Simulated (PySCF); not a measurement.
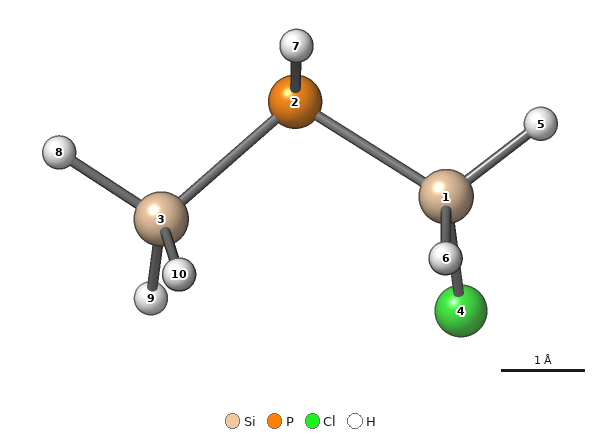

*The starting structure (ball-and-stick view, seen at a tilt; atoms are numbered from 1 in the order of the input).*

Bond lengths as drawn: Cl–Si 2.03 Å, H–P 1.37 Å, H–Si 1.45 to 1.50 Å and P–Si 2.21 to 2.24 Å.

Run report: Si2PH6Cl, geometry relaxation

Si2PH6Cl, SMILES [SiH3]P[SiH2]Cl, computed with PBE0-D3(BJ)/def2-SVP geometry optimisation, gas phase (PySCF 2.14.0).

Input
```
{"job": {"xc": "PBE0", "basis": "def2-SVP", "d3": "d3bj", "grid": 2, "kind": "geom", "shake": 0.01}, "charge": 0, "multiplicity": 1}
Si    -0.834610    -0.967968    -1.176564
P      0.747281    -0.984335     0.363086
Si     0.830794     1.150416     1.025904
Cl    -0.056482    -0.076374    -2.831060
H     -1.212053    -2.332069    -1.503113
H     -2.060131    -0.187504    -0.809737
H     -0.072034    -1.421321     1.372911
H      1.620626     1.154540     2.282072
H      1.552490     1.896602     0.008474
H     -0.474329     1.742430     1.269501
```

The first line tells a small driver script what to run in PySCF; the rest is the geometry in Å.

Run as:
```bash
OMP_NUM_THREADS=1 python <driver script> task.json out
```

What the program printed
```
step   0  E = -1383.23836710  max force = 0.024987
step   1  E = -1383.24295206  max force = 0.008002
step   2  E = -1383.24335129  max force = 0.003348
step   3  E = -1383.24344094  max force = 0.000759
step   4  E = -1383.24348048  max force = 0.001150
step   5  E = -1383.24355676  max force = 0.002476
step   6  E = -1383.24365298  max force = 0.002836
step   7  E = -1383.24360571  max force = 0.003269
step   8  E = -1383.24378925  max force = 0.001588
step   9  E = -1383.24382344  max force = 0.000837
step  10  E = -1383.24385904  max force = 0.000502
step  11  E = -1383.24386623  max force = 0.000508
step  12  E = -1383.24388135  max force = 0.000211
step  13  E = -1383.24388372  max force = 0.000105
optimisation converged
```

Trajectory as extended XYZ (Å, eV, eV/Å), 14 frames, from step=0 to step=13
```
10
Properties=species:S:1:pos:R:3:forces:R:3 step=0 energy=-37639.83316
Si   -0.8346   -0.9680   -1.1766   -0.6035   0.6604   0.3947
P     0.7473   -0.9843    0.3631    1.2849  -0.0543  -0.6786
Si    0.8308    1.1504    1.0259    0.2465  -0.4487   0.2502
Cl   -0.0565   -0.0764   -2.8311    0.3335   0.3271  -0.6393
H    -1.2121   -2.3321   -1.5031   -0.1615  -0.7223  -0.1264
H    -2.0601   -0.1875   -0.8097    0.0453  -0.0866   0.0272
H    -0.0720   -1.4213    1.3729   -0.8283  -0.4522   1.0262
H     1.6206    1.1545    2.2821    0.0735   0.0100   0.1677
H     1.5525    1.8966    0.0085    0.3295   0.4067  -0.5353
H    -0.4743    1.7424    1.2695   -0.7198   0.3598   0.1137
10
Properties=species:S:1:pos:R:3:forces:R:3 step=1 energy=-37639.95793
Si   -1.0143   -0.8863   -1.3470    0.1352  -0.0474  -0.4115
P     0.6390   -1.0494    0.1629   -0.0900  -0.0222   0.1533
Si    0.6706    1.1315    0.7715    0.0796   0.0737   0.1222
Cl   -0.2044    0.0463   -3.0372   -0.1410  -0.1356   0.3432
H    -1.4260   -2.2695   -1.7240   -0.0290   0.0326  -0.0224
H    -2.2114   -0.1068   -0.9308   -0.0192   0.0638   0.0515
H    -0.2329   -1.4830    1.2274    0.1033   0.1046  -0.1707
H     1.4465    1.2088    2.0467   -0.0138   0.0233  -0.0193
H     1.3811    1.9016   -0.2894    0.0039  -0.0414  -0.0238
H    -0.6792    1.7374    0.9883   -0.0291  -0.0516  -0.0224
10
Properties=species:S:1:pos:R:3:forces:R:3 step=2 energy=-37639.96879
Si   -1.0119   -0.8978   -1.3475    0.0467   0.0547  -0.1722
P     0.6424   -1.0520    0.1671   -0.0105  -0.0343   0.0439
Si    0.6750    1.1309    0.7728    0.0152   0.0398   0.0098
Cl   -0.2057    0.0648   -3.0064   -0.0556  -0.0603   0.1260
H    -1.4362   -2.2703   -1.7456   -0.0035   0.0123  -0.0070
H    -2.2011   -0.1095   -0.9119    0.0055  -0.0064   0.0300
H    -0.2366   -1.4693    1.2195    0.0119   0.0218  -0.0137
H     1.4394    1.2282    2.0520   -0.0055   0.0031  -0.0069
H     1.3891    1.8843   -0.2974    0.0052  -0.0104  -0.0030
H    -0.6854    1.7214    0.9659   -0.0092  -0.0204  -0.0069
10
Properties=species:S:1:pos:R:3:forces:R:3 step=3 energy=-37639.97123
Si   -1.0072   -0.8988   -1.3453   -0.0012   0.0390  -0.0065
P     0.6431   -1.0607    0.1759    0.0212  -0.0370  -0.0004
Si    0.6750    1.1276    0.7659   -0.0060   0.0090  -0.0261
Cl   -0.2037    0.0912   -2.9785   -0.0013   0.0004  -0.0047
H    -1.4358   -2.2629   -1.7642    0.0046  -0.0013  -0.0105
H    -2.1923   -0.1157   -0.8879   -0.0027  -0.0193   0.0106
H    -0.2425   -1.4669    1.2236   -0.0173   0.0047   0.0269
H     1.4269    1.2408    2.0502   -0.0005   0.0010   0.0045
H     1.3974    1.8667   -0.3086    0.0028   0.0020   0.0066
H    -0.6920    1.7094    0.9373    0.0004   0.0014  -0.0003
10
Properties=species:S:1:pos:R:3:forces:R:3 step=4 energy=-37639.97231
Si   -1.0040   -0.8981   -1.3424   -0.0223   0.0051   0.0591
P     0.6419   -1.0692    0.1847    0.0171  -0.0279  -0.0114
Si    0.6754    1.1243    0.7590   -0.0053  -0.0045  -0.0248
Cl   -0.2044    0.1174   -2.9579    0.0184   0.0274  -0.0469
H    -1.4277   -2.2572   -1.7819    0.0084  -0.0029  -0.0117
H    -2.1924   -0.1288   -0.8701   -0.0041  -0.0167  -0.0009
H    -0.2509   -1.4652    1.2306   -0.0161   0.0077   0.0230
H     1.4156    1.2479    2.0490   -0.0014  -0.0008   0.0060
H     1.4089    1.8529   -0.3150    0.0024   0.0046   0.0072
H    -0.6934    1.7068    0.9125    0.0028   0.0080   0.0005
10
Properties=species:S:1:pos:R:3:forces:R:3 step=5 energy=-37639.97438
Si   -0.9993   -0.8985   -1.3350   -0.0426  -0.0604   0.1273
P     0.6356   -1.0878    0.2059   -0.0061  -0.0021  -0.0236
Si    0.6790    1.1172    0.7433    0.0032  -0.0184  -0.0133
Cl   -0.2129    0.1844   -2.9090    0.0359   0.0609  -0.0832
H    -1.3983   -2.2470   -1.8275    0.0140  -0.0019  -0.0111
H    -2.2038   -0.1731   -0.8350   -0.0048  -0.0040  -0.0157
H    -0.2759   -1.4561    1.2472   -0.0021   0.0143   0.0073
H     1.3881    1.2594    2.0490   -0.0047  -0.0061   0.0069
H     1.4457    1.8210   -0.3235    0.0030   0.0048   0.0066
H    -0.6892    1.7112    0.8530    0.0044   0.0130  -0.0012
10
Properties=species:S:1:pos:R:3:forces:R:3 step=6 energy=-37639.97700
Si   -0.9972   -0.9029   -1.3247   -0.0447  -0.1136   0.1458
P     0.6222   -1.1094    0.2344   -0.0363   0.0280  -0.0319
Si    0.6884    1.1090    0.7228    0.0097  -0.0234   0.0014
Cl   -0.2388    0.2836   -2.8366    0.0359   0.0780  -0.0829
H    -1.3447   -2.2350   -1.8953    0.0168   0.0011  -0.0080
H    -2.2316   -0.2529   -0.7960   -0.0035   0.0118  -0.0229
H    -0.3150   -1.4351    1.2687    0.0204   0.0162  -0.0075
H     1.3462    1.2686    2.0535   -0.0093  -0.0130   0.0064
H     1.5117    1.7768   -0.3239    0.0054   0.0018   0.0051
H    -0.6724    1.7281    0.7655    0.0056   0.0131  -0.0054
10
Properties=species:S:1:pos:R:3:forces:R:3 step=7 energy=-37639.97572
Si   -0.9986   -0.9165   -1.3023   -0.0250  -0.1681   0.1097
P     0.5843   -1.1505    0.2963   -0.0879   0.0756  -0.0352
Si    0.7176    1.0901    0.6775   -0.0102  -0.0146   0.0470
Cl   -0.3398    0.5130   -2.6459    0.0277   0.0649  -0.0873
H    -1.2002   -2.1878   -2.0533    0.0143   0.0094   0.0019
H    -2.3023   -0.4684   -0.7339   -0.0039   0.0388  -0.0216
H    -0.4044   -1.3743    1.3115    0.0674   0.0111  -0.0184
H     1.2352    1.2832    2.0651   -0.0099  -0.0226   0.0055
H     1.6843    1.6694   -0.2949    0.0097  -0.0042  -0.0043
H    -0.6070    1.7726    0.5482    0.0178   0.0098   0.0026
10
Properties=species:S:1:pos:R:3:forces:R:3 step=8 energy=-37639.98071
Si   -1.0033   -0.9158   -1.3174   -0.0116  -0.0816   0.0575
P     0.5995   -1.1223    0.2604   -0.0494   0.0474  -0.0275
Si    0.7061    1.1047    0.7059    0.0082  -0.0162   0.0105
Cl   -0.2987    0.3945   -2.7596    0.0159   0.0320  -0.0073
H    -1.2652   -2.2265   -1.9760    0.0080   0.0017   0.0016
H    -2.2803   -0.3692   -0.7744   -0.0011   0.0216  -0.0126
H    -0.3586   -1.3971    1.2907    0.0334   0.0048  -0.0136
H     1.2904    1.2617    2.0712   -0.0102  -0.0130   0.0014
H     1.6117    1.7309   -0.2970    0.0047  -0.0025   0.0002
H    -0.6327    1.7697    0.6646    0.0022   0.0058  -0.0103
10
Properties=species:S:1:pos:R:3:forces:R:3 step=9 energy=-37639.98164
Si   -1.0069   -0.9196   -1.3169   -0.0062  -0.0430   0.0260
P     0.5962   -1.1197    0.2589   -0.0308   0.0309  -0.0219
Si    0.7082    1.1058    0.7047    0.0058  -0.0070   0.0054
Cl   -0.3070    0.4046   -2.7512    0.0092   0.0129   0.0038
H    -1.2565   -2.2290   -1.9824    0.0021   0.0020   0.0013
H    -2.2885   -0.3809   -0.7767   -0.0005   0.0118  -0.0079
H    -0.3579   -1.3928    1.2921    0.0231  -0.0008  -0.0025
H     1.2806    1.2543    2.0759   -0.0079  -0.0072   0.0023
H     1.6265    1.7284   -0.2889    0.0039  -0.0028   0.0027
H    -0.6258    1.7795    0.6529    0.0013   0.0032  -0.0093
10
Properties=species:S:1:pos:R:3:forces:R:3 step=10 energy=-37639.98261
Si   -1.0148   -0.9269   -1.3151    0.0005   0.0258  -0.0194
P     0.5903   -1.1155    0.2553    0.0058  -0.0038  -0.0074
Si    0.7126    1.1076    0.7007   -0.0041   0.0059   0.0010
Cl   -0.3251    0.4294   -2.7282   -0.0001  -0.0161   0.0113
H    -1.2402   -2.2306   -1.9994   -0.0066  -0.0004   0.0005
H    -2.3059   -0.4072   -0.7788   -0.0004  -0.0048   0.0014
H    -0.3524   -1.3871    1.2973    0.0034  -0.0078   0.0120
H     1.2511    1.2408    2.0870   -0.0036   0.0031   0.0017
H     1.6636    1.7207   -0.2676    0.0043  -0.0014   0.0042
H    -0.6103    1.7996    0.6172    0.0006  -0.0004  -0.0052
10
Properties=species:S:1:pos:R:3:forces:R:3 step=11 energy=-37639.98280
Si   -1.0164   -0.9266   -1.3148    0.0001   0.0261  -0.0174
P     0.5917   -1.1147    0.2521    0.0101  -0.0076  -0.0055
Si    0.7122    1.1078    0.7002   -0.0044   0.0052  -0.0001
Cl   -0.3250    0.4292   -2.7274   -0.0010  -0.0145   0.0085
H    -1.2437   -2.2300   -1.9990   -0.0058  -0.0005   0.0007
H    -2.3068   -0.4057   -0.7779    0.0006  -0.0047   0.0019
H    -0.3455   -1.3905    1.2978   -0.0006  -0.0066   0.0104
H     1.2419    1.2390    2.0901   -0.0028   0.0038   0.0020
H     1.6700    1.7211   -0.2613    0.0038  -0.0009   0.0037
H    -0.6094    1.8011    0.6086    0.0001  -0.0003  -0.0041
10
Properties=species:S:1:pos:R:3:forces:R:3 step=12 energy=-37639.98322
Si   -1.0199   -0.9226   -1.3133   -0.0013   0.0047   0.0014
P     0.6009   -1.1139    0.2400    0.0109  -0.0085  -0.0002
Si    0.7094    1.1076    0.6990   -0.0013   0.0003  -0.0004
Cl   -0.3202    0.4218   -2.7312   -0.0015   0.0004  -0.0037
H    -1.2635   -2.2261   -1.9919   -0.0006  -0.0009   0.0006
H    -2.3035   -0.3905   -0.7710    0.0023   0.0014   0.0012
H    -0.3195   -1.4063    1.2962   -0.0075  -0.0003   0.0000
H     1.2087    1.2361    2.1003   -0.0017   0.0024   0.0011
H     1.6871    1.7248   -0.2397    0.0013   0.0005   0.0012
H    -0.6105    1.8000    0.5799   -0.0006   0.0000  -0.0012
10
Properties=species:S:1:pos:R:3:forces:R:3 step=13 energy=-37639.98328
Si   -1.0195   -0.9208   -1.3125   -0.0017  -0.0036   0.0047
P     0.6046   -1.1151    0.2373    0.0054  -0.0043   0.0005
Si    0.7085    1.1066    0.6985   -0.0001  -0.0003   0.0006
Cl   -0.3194    0.4202   -2.7330   -0.0004   0.0034  -0.0048
H    -1.2691   -2.2241   -1.9893    0.0009  -0.0001   0.0006
H    -2.3000   -0.3849   -0.7667    0.0021   0.0030   0.0002
H    -0.3147   -1.4102    1.2940   -0.0053   0.0009  -0.0021
H     1.1982    1.2364    2.1031   -0.0012   0.0007   0.0008
H     1.6918    1.7252   -0.2335    0.0006   0.0002   0.0002
H    -0.6114    1.7975    0.5704   -0.0004   0.0001  -0.0007
```

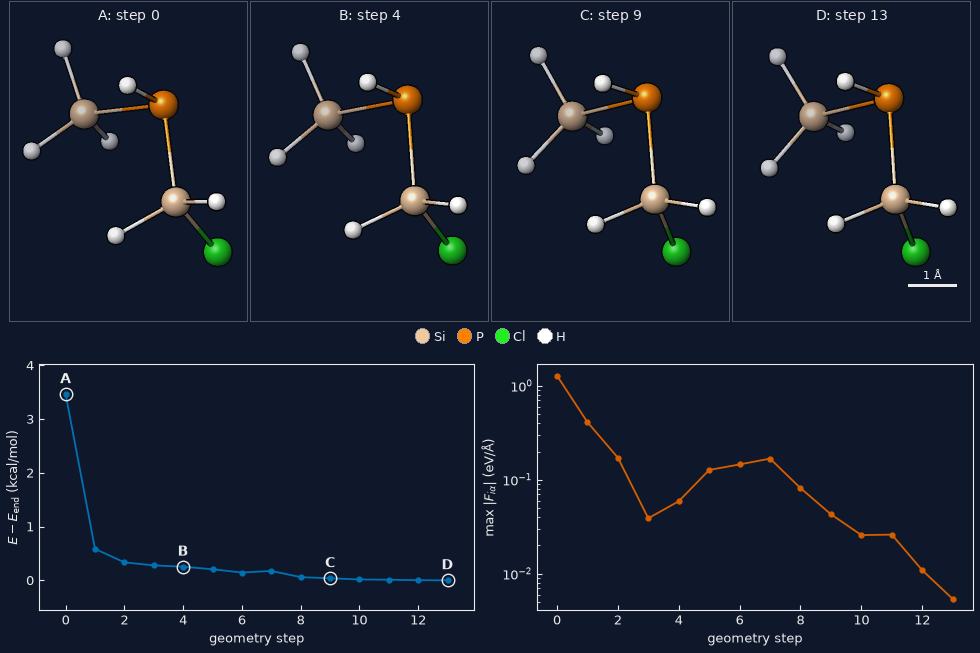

*Frames of the relaxation (ball-and-stick view, seen at a tilt) above the curves, on which the letters mark them (steps are counted from 0).*

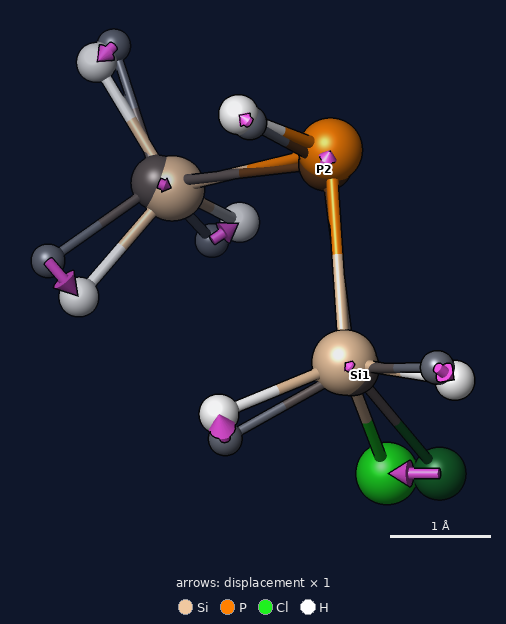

*Start (faint) and end (solid) with the displacements as pink arrows, at true length (ball-and-stick view, seen at a tilt). The two geometries are laid on each other by the best rigid fit.*

The energy falls by 3.46 kcal/mol in 13 geometry steps. Largest force component: 1.3 eV/Å at the start, 0.0054 eV/Å at the end. The atom that moves furthest after the best rigid fit is Cl4 (0.56 Å). Largest moves by element: Cl 0.56 Å, H 0.50 Å, P 0.17 Å, Si 0.15 Å. Among the contacts that change: P2–H7 1.372 → 1.431 Å, Si1–P2 2.208 → 2.253 Å, Si3–H10 1.454 → 1.495 Å, Si1–Cl4 2.034 → 2.075 Å. Among the angles that change: Si1–P2–Si3 103.1° → 95.1°. (Atoms are counted from 1 in the order of the input.)

Summary

| quantity | value |
| --- | --- |
| outcome | converged |
| total energy | −1383.243884 hartree |
| dipole moment | 1.59 D |
| point group | C1 |
| hardware | 1 CPU thread, shared host |
| wall time | 68 s |
| peak memory | 0.53 GiB |

Hardware: one thread of Arm Neoverse V2. The machine was shared with other jobs.
